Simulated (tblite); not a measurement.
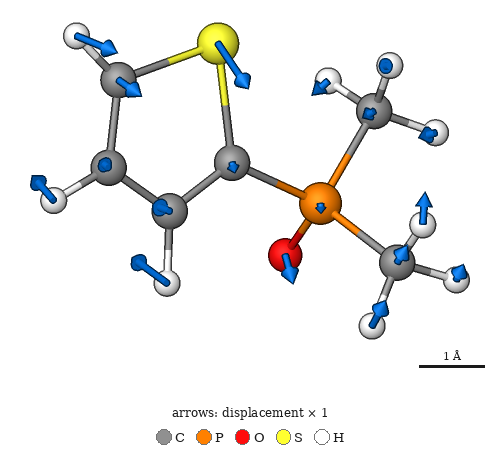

This is a relaxation of C6H9OPS. The starting structure is drawn; blue arrows show the displacements, at their true length. The two geometries are superimposed by the best rigid fit.

The picture is a ball-and-stick view, seen at a tilt.

Method: GFN2-xTB geometry optimisation, gas phase in tblite 0.8.0. 

Describe the change and its energy.

Answer. The largest moves after the best rigid fit, 1.18 Å, are those of S and H atoms. By element the largest moves are S 1.18 Å, H 1.18 Å, O 0.57 Å, C 0.57 Å, P 0.17 Å. Near-neighbour distances that change, for instance: C–S 1.897 → 1.717 Å, C–S 1.890 → 1.731 Å, C–H 1.138 → 1.089 Å, C–C 1.364 → 1.411 Å. Bond angles that change, for instance: C–P–O 106.6° → 114.2°, C–P–C 111.6° → 104.7°, C–S–C 84.8° → 91.0°. Groups turn about C–P by about 50°. After 114 geometry steps the energy has fallen by 103.1 kJ/mol.

Cost: the GFN2-xTB geometry optimisation behind this (18 atoms in its input) took 1 s on one thread of Arm Neoverse V1, with a peak memory of 0.18 GiB. The host was shared with other jobs.
